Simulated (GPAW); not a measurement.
# HOF (SMILES OF) at 5 levels

We compute a comparison of 5 runs (PBE/real-space grid, PBEsol-D4/real-space grid, UPBEsol-D4/real-space grid, vdW-DF2/sz(dzp), PBE/dzp) of HOF. Input form: an ASE script.

The calculation is run with GPAW 26.7.0.

5 further runs of the same task are left out: 1 for a known fault of the program, 1 that didn't finish, 3 set aside as unsound or not needed.

## Step 1: The molecule

HOF: 3 atoms, total charge 0, spin state singlet. SMILES: `OF`. The shape is that of a GFN2-xTB optimisation.

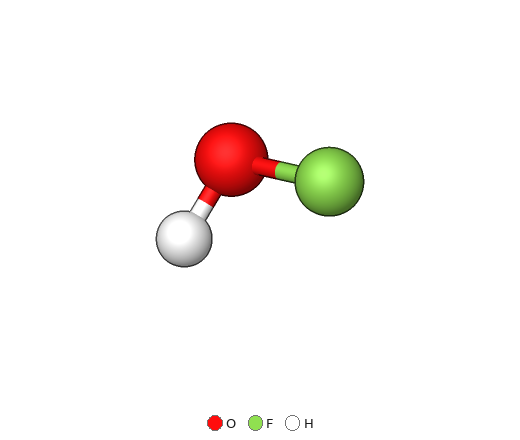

Viewed from a chosen angle; oxygen red, fluorine green, hydrogen white.

## Step 2: Energy and one-electron properties at PBE/real-space grid (scalar-relativistic datasets) (run 1)

File fho.xyz:

```xyz
3

O      0.414430    -0.197140     0.208800
F     -0.212000     1.020440    -0.004820
H     -0.202430    -0.823300    -0.203980
```

File run.py:

```python
import numpy as np
from ase.io import read
from ase.units import Debye
from gpaw import GPAW

# Geometry
system = read('fho.xyz')
system.center(vacuum=4.5)

# GPAW settings
dft = GPAW(mode='fd', h=0.18, xc='PBE', maxiter=150, txt='-')
system.calc = dft

energy = system.get_potential_energy()
print(f'Energy: {energy:.5f} eV')
forces = system.get_forces()
print('Forces (eV/Ang)')
for symbol, f in zip(system.symbols, forces):
    print(f'{symbol:2} {f[0]:9.4f} {f[1]:9.4f} {f[2]:9.4f}')
dipole = system.get_dipole_moment() / Debye
print(f'Dipole: {np.linalg.norm(dipole):.3f} D')
homo, lumo = dft.get_homo_lumo()
print(f'HOMO = {homo:.3f} eV')
print(f'LUMO: {lumo:.3f} eV')
print(f'Gap: {lumo - homo:.3f} eV')
```

Command:

```
python3 run.py
```

Standard output:

```text
[...]
Number of symmetries: 1
[...]
  Number of IBZ points: 1
[...]
Spin-components: 1 (collinear spins)
Bands:           9
[...]
  Valence electrons: 14.0
[...]
  Grid points: [52 60 52]
  Charge: 0.0  # |e|
[...]
    cutoffs:
[...]
occupation numbers:
  # Zero width
[...]
xc functional:
  name: PBE with 2 nearest neighbor stencil
[...]
|iter     |     time |      energy | eigst |  dens |
[...]
|iter:   1| 00:00:03 |  -12.633937 | +0.92 |       |
[...]
|iter:  12| 00:00:15 |  -11.595037c| -7.50c| -5.52c|
Converged in 12 steps
[...]
Energy contributions relative to reference atoms: (reference = -4767.423249)
Energy contributions:
  Kinetic:          17.665065
  Coulomb:         -18.133912
  Zero:              0.741206
  External:          0.000000
  Xc:              -11.867396
  Entropy:           0.000000
  Spinorbit:         0.000000
  ----------------------------
  Free energy:     -11.595037
  Extrapolated:    -11.595037
dipole moment: (-0.176181, -0.311091, -0.132657)  # |e|*Ang
Fermi level: -4.807
Eigenvalues  # (at kpt = [0.000, 0.000, 0.000])
| band index |      eig [eV] | occ [0-2] |
|------------|---------------|-----------|
|          0 |       -31.992 |     2.000 |
|          1 |       -24.220 |     2.000 |
|          2 |       -14.686 |     2.000 |
|          3 |       -12.345 |     2.000 |
|          4 |       -11.478 |     2.000 |
|          5 |        -8.921 |     2.000 |
|          6 |        -7.105 |     2.000 |
|          7 |        -2.508 |     0.000 |
|          8 |        -0.666 |     0.000 |
Gap: 4.597 eV
Transition (v -> c):
[...]
Forces (eV/Ang)
O     1.4092   -1.3744    0.6565
F    -0.7132    1.6006   -0.4054
H    -0.4858   -0.1365   -0.2830
Dipole: 1.832 D
HOMO = -7.105 eV
LUMO: -2.508 eV
Gap: 4.597 eV
```

It took 15 s on 1 thread of Intel Xeon Platinum 8259CL at 2.50GHz (Skylake/Cascade Lake), shared host; peak memory 0.39 GiB.

## Step 3: The charge distribution at PBEsol-D4/real-space grid (scalar-relativistic datasets) (run 2)

File run.py:

```python
import numpy as np
from ase import Atoms
from ase.calculators.mixing import SumCalculator
from ase.dft.wannier import Wannier
from ase.units import Bohr, Debye
from dftd4.ase import DFTD4
from gpaw import GPAW, setup_paths
from gpaw.atom.configurations import parameters
from gpaw.atom.generator import Generator

# Geometry
positions_bohr = np.array(
              [[  0.783159,  -0.372541,   0.394575],
               [ -0.400622,   1.928352,  -0.009108],
               [ -0.382537,  -1.555812,  -0.385466]])
system = Atoms(['O', 'F', 'H'], positions=positions_bohr * Bohr)
system.center(vacuum=3.0)

# PAW datasets for this functional
for symbol in ['F', 'H', 'O']:
    Generator(symbol, xcname='PBEsol', scalarrel=True, nofiles=True, txt=None).run(**parameters[symbol])
setup_paths.insert(0, '.')

# Ground state
dft = GPAW(mode='fd', xc='PBEsol', symmetry='off', maxiter=100, h=0.22, txt='-')
system.calc = SumCalculator([DFTD4(method='PBEsol'), dft])

energy = system.get_potential_energy()
print(f'Energy                  {energy:.5f} eV')
forces = system.get_forces()
print('Forces (eV/Ang)')
for symbol, f in zip(system.symbols, forces):
    print(f'{symbol:2} {f[0]:9.4f} {f[1]:9.4f} {f[2]:9.4f}')
dipole = dft.get_dipole_moment(system) / Debye
print(f'Dipole                  {np.linalg.norm(dipole):.3f} D')
homo, lumo = dft.get_homo_lumo()
print(f'HOMO                    {homo:.3f} eV')
print(f'LUMO                    {lumo:.3f} eV')
print(f'Gap: {lumo - homo:.3f} eV')

wan = Wannier(7, dft, initialwannier='bloch')
wan.localize()
centres = wan.get_centers()
radii_w = wan.get_radii()
for c, r in zip(centres, radii_w):
    print(f'centre {c[0]:8.3f} {c[1]:8.3f} {c[2]:8.3f}  radius {r:6.3f}')
```

Command:

```
python run.py > run.log
```

Standard output:

```text
[...]
Number of symmetries: 1
[...]
  Number of IBZ points: 1
[...]
Spin-components: 1 (collinear spins)
Bands:           9
[...]
  Valence electrons: 14.0
[...]
  Grid points: [32 36 28]
  Charge: 0.0  # |e|
[...]
    cutoffs:
[...]
occupation numbers:
  # Zero width
[...]
xc functional:
  name: PBEsol with 2 nearest neighbor stencil
[...]
|iter     |     time |      energy | eigst |  dens |
[...]
|iter:   1| 00:00:01 |  -13.611244 | +0.85 |       |
[...]
|iter:  13| 00:00:05 |  -12.525685c| -7.56c| -5.80c|
Converged in 13 steps
[...]
Energy contributions relative to reference atoms: (reference = -4752.224494)
Energy contributions:
  Kinetic:          19.684976
  Coulomb:         -20.997187
  Zero:              1.379023
  External:          0.000000
  Xc:              -12.592497
  Entropy:           0.000000
  Spinorbit:         0.000000
  ----------------------------
  Free energy:     -12.525685
  Extrapolated:    -12.525685
dipole moment: (-0.181847, -0.317500, -0.136136)  # |e|*Ang
Fermi level: -4.741
Eigenvalues  # (at kpt = [0.000, 0.000, 0.000])
| band index |      eig [eV] | occ [0-2] |
|------------|---------------|-----------|
|          0 |       -31.828 |     2.000 |
|          1 |       -24.005 |     2.000 |
|          2 |       -14.646 |     2.000 |
|          3 |       -12.293 |     2.000 |
|          4 |       -11.485 |     2.000 |
|          5 |        -8.836 |     2.000 |
|          6 |        -7.062 |     2.000 |
|          7 |        -2.420 |     0.000 |
|          8 |         0.142 |     0.000 |
Gap: 4.643 eV
Transition (v -> c):
[...]
Forces (eV/Ang)
O     1.2671   -0.8158    0.7599
F    -0.6954    0.4505    0.2485
H    -0.5330   -0.2019   -0.1686
Dipole                  1.875 D
HOMO                    -7.062 eV
LUMO                    -2.420 eV
Gap: 4.643 eV
centre    2.752    4.796    3.289  radius  0.590
centre    3.290    3.302    3.190  radius  0.666
centre    3.264    4.305    3.286  radius  0.703
centre    3.893    3.640    3.239  radius  0.674
centre    3.019    4.867    2.934  radius  0.587
centre    3.154    5.004    3.343  radius  0.591
centre    3.606    3.586    3.729  radius  0.674
```

It took 6 s on 1 thread of Intel Xeon Platinum 8259CL at 2.50GHz (Skylake/Cascade Lake), shared host; peak memory 0.17 GiB.

## Step 4: The charge distribution at UPBEsol-D4/real-space grid (scalar-relativistic datasets) (run 3)

File sp.py:

```python
import numpy as np
from ase import Atoms
from ase.calculators.mixing import SumCalculator
from ase.dft.wannier import Wannier
from ase.units import Bohr, Debye
from dftd4.ase import DFTD4
from gpaw import GPAW, setup_paths
from gpaw.atom.configurations import parameters
from gpaw.atom.generator import Generator

positions_bohr = np.array(
              [[  0.783159,  -0.372541,   0.394575],
               [ -0.400622,   1.928352,  -0.009108],
               [ -0.382537,  -1.555812,  -0.385466]])
system = Atoms(["O", "F", "H"], positions=positions_bohr * Bohr)
system.center(vacuum=3.0)

for symbol in ["F", "H", "O"]:
    Generator(symbol, xcname="PBEsol", scalarrel=True, nofiles=True, txt=None).run(**parameters[symbol])
setup_paths.insert(0, ".")

calc = GPAW(mode="fd",
            h=0.22,
            xc="PBEsol",
            occupations={"name": "marzari-vanderbilt", "width": 0.05},
            spinpol=True,
            maxiter=80,
            symmetry="off",
            txt="-")
system.calc = SumCalculator([DFTD4(method="PBEsol"), calc])

energy = system.get_potential_energy()
print(f"Energy: {energy:.5f} eV")
forces = system.get_forces()
print("Forces (eV/Ang)")
for symbol, f in zip(system.symbols, forces):
    print(f'{symbol:2} {f[0]:9.4f} {f[1]:9.4f} {f[2]:9.4f}')
dipole = calc.get_dipole_moment(system) / Debye
print(f"Dipole                  {np.linalg.norm(dipole):.3f} D")
homo, lumo = calc.get_homo_lumo()
print(f"HOMO                    {homo:.3f} eV")
print(f"LUMO                    {lumo:.3f} eV")
print(f"Gap = {lumo - homo:.3f} eV")

wan = Wannier(7, calc, initialwannier="bloch")
wan.localize()
centres = wan.get_centers()
radii_w = wan.get_radii()
for c, r in zip(centres, radii_w):
    print(f'centre {c[0]:8.3f} {c[1]:8.3f} {c[2]:8.3f}  radius {r:6.3f}')
```

Command:

```
python sp.py > sp.log
```

Standard output:

```text
[...]
Number of symmetries: 1
[...]
  Number of IBZ points: 1
[...]
Spin-components: 2 (collinear spins)
Bands:           9
[...]
  Valence electrons: 14.0
[...]
  Grid points: [32 36 28]
  Charge: 0.0  # |e|
[...]
    cutoffs:
[...]
occupation numbers:
  Marzari-Vanderbilt:
[...]
xc functional:
  name: PBEsol with 2 nearest neighbor stencil
[...]
|iter     |     time |      energy | eigst |  dens |  magmom |
[...]
|iter:   1| 00:00:01 |  -13.611244 | +0.85 |       |  +0.0000|
[...]
|iter:  13| 00:00:08 |  -12.525685c| -7.56c| -5.80c|  -0.0000|
Converged in 13 steps
[...]
Energy contributions relative to reference atoms: (reference = -4752.224494)
Energy contributions:
  Kinetic:          19.684976
  Coulomb:         -20.997187
  Zero:              1.379023
  External:          0.000000
  Xc:              -12.592497
  Entropy:           0.000000
  Spinorbit:         0.000000
  ----------------------------
  Free energy:     -12.525685
  Extrapolated:    -12.525685
dipole moment: (-0.181847, -0.317500, -0.136136)  # |e|*Ang
Total magnetic moment: (0.000000, 0.000000, -0.000000)
Local magnetic moments
|        x |        y |         z |
|----------|----------|-----------|
| 0.000000 | 0.000000 | -0.000000 |  # O    0
| 0.000000 | 0.000000 | -0.000000 |  # F    1
| 0.000000 | 0.000000 | -0.000000 |  # H    2
Fermi level: -6.045
Eigenvalues  # (at kpt = [0.000, 0.000, 0.000])
| band index |      eig [eV] | occ [0-1] |      eig [eV] | occ [0-1] |
|------------|---------------|-----------|---------------|-----------|
|          0 |       -31.828 |     1.000 |       -31.828 |     1.000 |
|          1 |       -24.005 |     1.000 |       -24.005 |     1.000 |
|          2 |       -14.646 |     1.000 |       -14.646 |     1.000 |
|          3 |       -12.293 |     1.000 |       -12.293 |     1.000 |
|          4 |       -11.485 |     1.000 |       -11.485 |     1.000 |
|          5 |        -8.836 |     1.000 |        -8.836 |     1.000 |
|          6 |        -7.062 |     1.000 |        -7.062 |     1.000 |
|          7 |        -2.420 |     0.000 |        -2.420 |     0.000 |
|          8 |         0.142 |     0.000 |         0.142 |     0.000 |
Gap: 4.643 eV
Transition (v -> c):
[...]
Forces (eV/Ang)
O     1.2671   -0.8158    0.7599
F    -0.6954    0.4505    0.2485
H    -0.5330   -0.2019   -0.1686
Dipole                  1.875 D
HOMO                    -7.062 eV
LUMO                    -2.420 eV
Gap = 4.643 eV
centre    2.752    4.796    3.289  radius  0.590
centre    3.290    3.302    3.190  radius  0.666
centre    3.264    4.305    3.286  radius  0.703
centre    3.893    3.640    3.239  radius  0.674
centre    3.019    4.867    2.934  radius  0.587
centre    3.154    5.004    3.343  radius  0.591
centre    3.606    3.586    3.729  radius  0.674
```

It took 9.7 s on 1 thread of Intel Xeon Platinum 8259CL at 2.50GHz (Skylake/Cascade Lake), shared host; peak memory 0.2 GiB.

Run 4 isn't shown in full; the table further down has it.

## Step 5: The charge distribution at PBE/dzp (scalar-relativistic datasets) (run 5)

File sp.py:

```python
import numpy as np
from ase import Atoms
from ase.units import Debye
from gpaw import GPAW

# Geometry
mol = Atoms('OFH',
    positions=[[  0.414430,  -0.197140,   0.208800],
               [ -0.212000,   1.020440,  -0.004820],
               [ -0.202430,  -0.823300,  -0.203980]])
mol.center(vacuum=4.5)

# DFT calculator
calc = GPAW(mode='lcao', basis='dzp', h=0.18, xc='PBE', maxiter=150, txt='-')
mol.calc = calc

energy = mol.get_potential_energy()
print(f'Energy                  {energy:.5f} eV')
forces = mol.get_forces()
print('Forces (eV/Ang)')
for symbol, f in zip(mol.symbols, forces):
    print(f'{symbol:2} {f[0]:9.4f} {f[1]:9.4f} {f[2]:9.4f}')
dipole = mol.get_dipole_moment() / Debye
print(f'Dipole                  {np.linalg.norm(dipole):.3f} D')
homo, lumo = calc.get_homo_lumo()
print(f'HOMO: {homo:.3f} eV')
print(f'LUMO                    {lumo:.3f} eV')
print(f'Gap: {lumo - homo:.3f} eV')
```

Command:

```
python sp.py > sp.log
```

Standard output:

```text
[...]
Number of symmetries: 1
[...]
  Number of IBZ points: 1
[...]
basis functions: 31
Spin-components: 1 (collinear spins)
Bands:           9
[...]
  Valence electrons: 14.0
[...]
  Grid points: [52 60 52]
  Charge: 0.0  # |e|
[...]
    cutoffs:
[...]
occupation numbers:
  # Zero width
[...]
xc functional:
  name: PBE with 2 nearest neighbor stencil
[...]
|iter     |     time |      energy | eigst |  dens |
[...]
|iter:   1| 00:00:05 |  -10.726075 |      c|       |
[...]
|iter:   9| 00:00:09 |   -9.804309c|      c| -4.86c|
Converged in 9 steps
[...]
Energy contributions relative to reference atoms: (reference = -4767.423249)
Energy contributions:
  Kinetic:          18.481844
  Coulomb:         -15.913432
  Zero:              0.500682
  External:          0.000000
  Xc:              -12.873403
  Entropy:           0.000000
  Spinorbit:         0.000000
  ----------------------------
  Free energy:      -9.804309
  Extrapolated:     -9.804309
dipole moment: (-0.168293, -0.301305, -0.127074)  # |e|*Ang
Fermi level: -4.045
Eigenvalues  # (at kpt = [0.000, 0.000, 0.000])
| band index |      eig [eV] | occ [0-2] |
|------------|---------------|-----------|
|          0 |       -31.399 |     2.000 |
|          1 |       -23.693 |     2.000 |
|          2 |       -14.109 |     2.000 |
|          3 |       -11.669 |     2.000 |
|          4 |       -10.761 |     2.000 |
|          5 |        -8.216 |     2.000 |
|          6 |        -6.396 |     2.000 |
|          7 |        -1.693 |     0.000 |
|          8 |         1.307 |     0.000 |
Gap: 4.703 eV
Transition (v -> c):
[...]
Forces (eV/Ang)
O     2.0454   -1.1252    0.9631
F    -1.0164    1.6937   -0.4397
H    -0.9348   -0.5359   -0.5873
Dipole                  1.766 D
HOMO: -6.396 eV
LUMO                    -1.693 eV
Gap: 4.703 eV
```

Wall time 11 s (1 thread of Intel Xeon Platinum 8259CL at 2.50GHz (Skylake/Cascade Lake), shared host); peak memory 0.42 GiB.

## Step 6: The series

```
run                                                      level  grid spacing  vacuum round the molecule  energy (Eh)  dipole moment (D)  HOMO energy (eV)  LUMO energy (eV)  wall time
  1         PBE/real-space grid (scalar-relativistic datasets)          0.18                        4.5  -175.625683               1.83             -7.11             -2.51       15 s
  2   PBEsol-D4/real-space grid (scalar-relativistic datasets)          0.22                          3  -175.101450               1.88             -7.06             -2.42        6 s
  3  UPBEsol-D4/real-space grid (scalar-relativistic datasets)          0.22                          3  -175.101450               1.88             -7.06             -2.42      9.7 s
  4             vdW-DF2/sz(dzp) (scalar-relativistic datasets)          0.22                          3  -176.435558               2.05             -6.96             -2.29      7.5 s
  5                     PBE/dzp (scalar-relativistic datasets)          0.18                        4.5  -175.559875               1.77             -6.40             -1.69       11 s
```

## Step 7: Results

| quantity | value |
| --- | --- |
| run 5: energy as printed (from the program's reference atoms) | -9.8043 eV |
| run 5: dipole moment | 1.77 D |
| run 5: HOMO energy | -6.40 eV |
| run 5: LUMO energy | -1.69 eV |
| run 5: HOMO–LUMO gap | 4.70 eV |
| run 5: largest force on an atom | 2.525 eV/Å |

What this shows: The dipole moment (its size) runs from 1.77 D (PBE/dzp) to 2.05 D (vdW-DF2/sz(dzp)). The two ends differ in method and basis. The HOMO–LUMO gap runs from 4.60 eV (PBE/real-space grid) to 4.70 eV (PBE/dzp). Totals of different functionals can't be ranked against each other. All runs together took 49 s, the longest 15 s.
